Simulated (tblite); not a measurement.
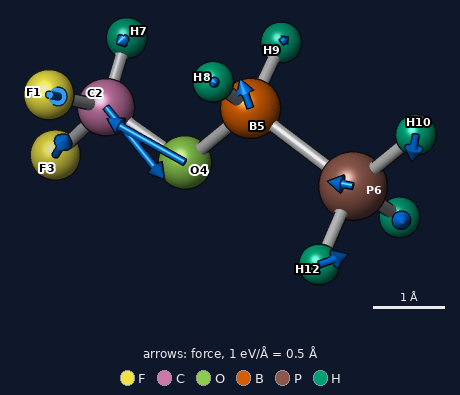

Starting geometry of CH6BF2OP with the computed forces as blue arrows. The picture is a ball-and-stick view, seen at a tilt.

All numbers below come from GFN2-xTB geometry optimisation, gas phase in tblite 0.8.0. 

Is this structure relaxed? If not, where do the atoms go?

It isn't relaxed: the largest force vector, on the C atom, is 2.76 eV/Å. The final displacements follow the starting forces only in part (cosine between the two patterns 0.31). Over 169 geometry steps the energy falls by 78.2 kJ/mol. The atom that moves furthest after the best rigid fit is an F atom (2.17 Å). By element the largest moves are F 2.17 Å, H 1.60 Å, O 1.25 Å, B 0.80 Å, P 0.56 Å, C 0.42 Å. Near-neighbour distances that change, for instance: B–P 1.889 → 2.004 Å, C–O 1.413 → 1.303 Å, C–F 1.374 → 1.344 Å, C–F 1.390 → 1.417 Å. Bond angles that change, for instance: B–P–H 109.2° → 124.4°, H–P–H 109.2° → 98.0°, H–P–H 109.7° → 98.6°. Among other motions, groups turn about B–O by about 105°, B–P by about 25°.

Run time: the GFN2-xTB geometry optimisation behind this (12 atoms in its input) needed 1.3 s of wall time on one thread of Arm Neoverse N1, with a peak memory of 0.18 GiB. The host was shared, so the time is rough.
